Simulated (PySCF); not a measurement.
# C3H7N3Si: what the fields show

The calculation's input:

```
{"job": {"kind": "uv", "xc": "CAM-B3LYP", "basis": "def2-SVPD", "nstates": 8, "ntriplets": 3}, "charge": 0, "multiplicity": 1}
N      2.378395    -1.462592     2.000995
C      1.670472    -0.878476     1.315659
Si     0.584526     0.149974     0.185620
N      1.307730     1.619749    -0.347962
C     -0.382871    -0.863495    -1.111819
N     -1.551747    -0.858582    -0.225421
C     -1.248764     0.225859     0.715117
H      1.466603     2.351616     0.327106
H      2.089133     1.568810    -0.983053
H     -0.074721    -1.884166    -1.342346
H     -0.533759    -0.331778    -2.057967
H     -2.438719    -0.763029    -0.704085
H     -1.734413     1.178371     0.475121
H     -1.532545    -0.052732     1.730869
```

Run with:

```sh
OMP_NUM_THREADS=1 python probes_run.py task.json out
```

Geometry: GFN2-xTB.

Level of theory: CAM-B3LYP/def2-SVPD, SCF density, gas phase (PySCF).

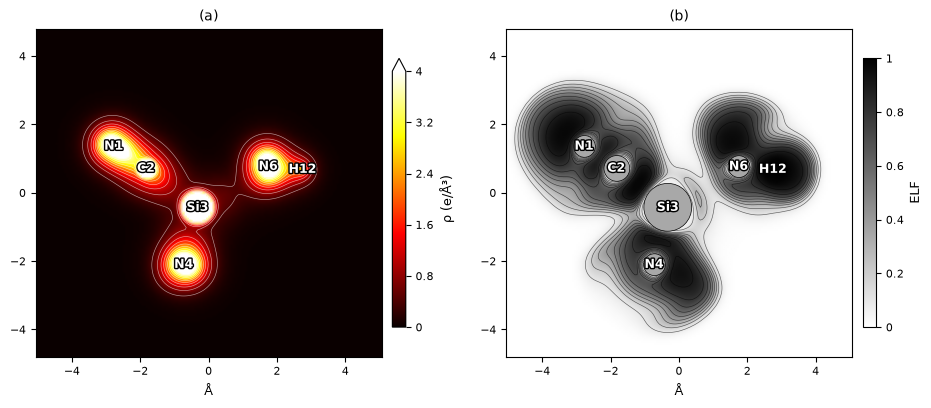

Figure 1. (a) electron density; (b) electron localisation function on the plane of atoms C2, Si3 and N4. Grey discs cover the atomic cores in the ELF map.

> What does the map show?

The plane passes through N, C, Si and H nuclei. C–N (1.15 Å): ρ is about 3.7 e/Å³ halfway; the ELF peaks at about 0.85 between the atoms; a multiple bond. Si–N (1.72 Å): ρ at the midpoint is about 1.1 e/Å³; the ELF peaks at about 0.90 between the atoms, as expected for a polar covalent bond. C–Si (1.87 Å): the density is about 0.89 e/Å³ at the midpoint; the ELF peaks at about 1 between the atoms; a shared electron pair. N–H (1.01 Å): ρ at the midpoint is about 2.8 e/Å³; the ELF climbs to about 1 towards the hydrogen, as it does in any bond to H (an ordinary covalent bond to hydrogen). The ELF also peaks beside N4, N6 and N1, away from the bonds: lone-pair regions.

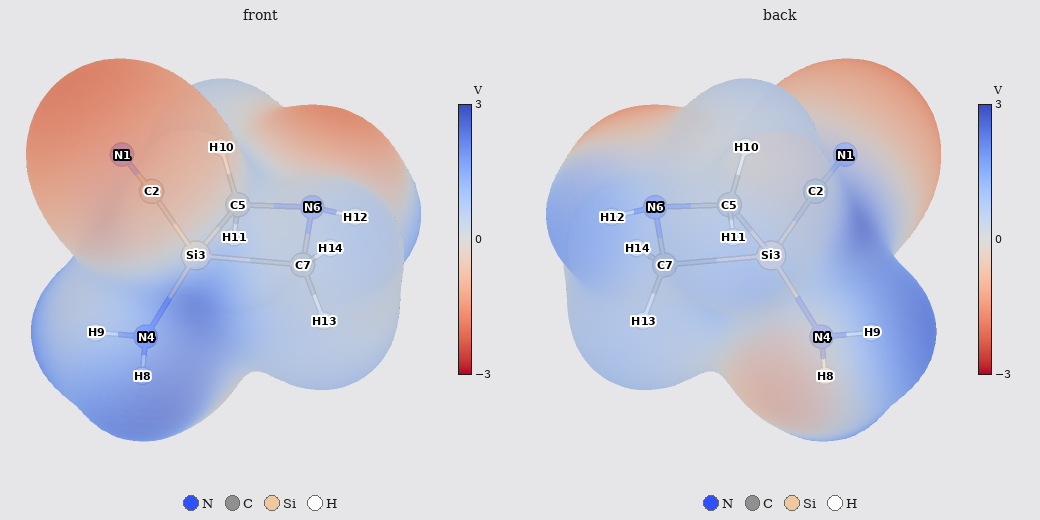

Figure 2. The molecular electrostatic potential painted on the density surface at 0.002 e/bohr³, seen from the front and from behind; red is negative and blue positive.

> Describe the electrostatic potential map.

The most negative region (about −1.8 V) lies over N1, the most positive (about +2.2 V) over Si3, H8 and H9. N1 is a likely acceptor of a hydrogen bond.

> What dipole moment does the calculation give?

Its dipole moment is 4.49 D.

The TDDFT CAM-B3LYP/def2-SVPD run behind this (14 atoms in its input) took 76 s (wall time) on one thread of Arm Neoverse N1, with a peak memory of 0.91 GiB. The host was shared with other jobs.
